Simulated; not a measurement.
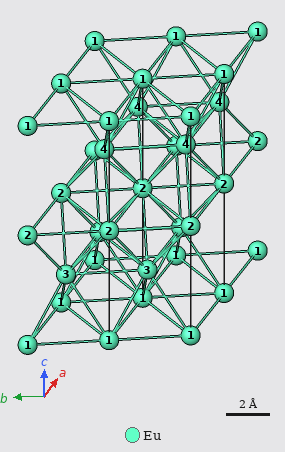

Starting structure of solid Eu (built on the dhcp type). A ball-and-stick model of the cell of the calculation, repeated 2 × 2 × 1 with one cell outlined, seen from a free direction.

Case: volume 41.562 Å^3/atom.

These are results of DFT r2SCAN, scalar-relativistic, plane waves, PAW, not measurements.

Input
```yaml
crystal:
  lattice:
    - [3.8953395062, 0.0, 0.0]
    - [-1.9476697531, 3.3734629688, 0.0]
    - [0.0, 0.0, 12.6513604068]
  atoms:
    - { symbol: Eu, position: [0.0, 0.0, 0.0], spin: 8.2 }
    - { symbol: Eu, position: [0.0, 0.0, 0.5], spin: 8.2 }
    - { symbol: Eu, position: [0.3333333333, 0.6666666667, 0.25], spin: 8.2 }
    - { symbol: Eu, position: [0.6666666667, 0.3333333333, 0.75], spin: 8.2 }
basis:
  ecutwfc: 600
  ecutrho_ratio: 5
kpoints:
  mp_grid: { grid: [12, 12, 4] }
hamiltonian:
  xc: r2scan
scf:
  occupations: { method: gaussian, width: 0.05 }
output:
  forces: true
  stress: true
  eigenvalues: true
  populations: true
magnetization:
  spin_polarized: true
relax:
  f_tol: 0.01
  max_steps: 40
  cell: { stress_tol: 0.1, fix: [volume] }
```

Q: What does the optimiser find from here?

A: No atom moves by more than 0.005 Å relative to the cell. The drawn cell changes at constant volume: a = b 3.895 → 3.908 Å (+0.3 %), c 12.651 → 12.568 Å (−0.7 %). Near-neighbour distances that change, for instance: Eu1–Eu1 3.895 → 3.908 Å, Eu1–Eu3 3.881 → 3.868 Å. The space group stays P6_3/mmc (No. 194). Over 2 accepted moves (3 points after the start) the energy falls by 0.9 meV per cell of the calculation. All forces vanish by symmetry, so only the cell relaxes. The pressure goes from 0.36 to 0.37 GPa. At 1 point the geometry stayed and the basis and grid were re-selected for the new cell (energy shift of less than 0.05 meV per cell of the calculation at most each time). The run took of the order of 18 core-minutes on a shared host.

History of the run:

| step | E − E(0), meV/atom | pressure, GPa | note |
| --- | --- | --- | --- |
| 0 | 0.00 | 0.36 |  |
| 1 | -0.13 | 0.37 |  |
| 2 | -0.22 | 0.37 |  |
| 3 | -0.22 | 0.37 | same geometry, new basis |

The structure at the end:

```
Eu
1.0
     3.90830    0.00000    0.00000
    -1.95415    3.38468    0.00000
     0.00000    0.00000   12.56761
Eu
4
Cartesian
  -1.9541 3.3847 12.5676
  -1.9541 3.3847 6.2838
  0.0000 2.2565 3.1419
  1.9541 1.1282 9.4257
```

Limits of the set-up: 4f states are treated without a Hubbard U.
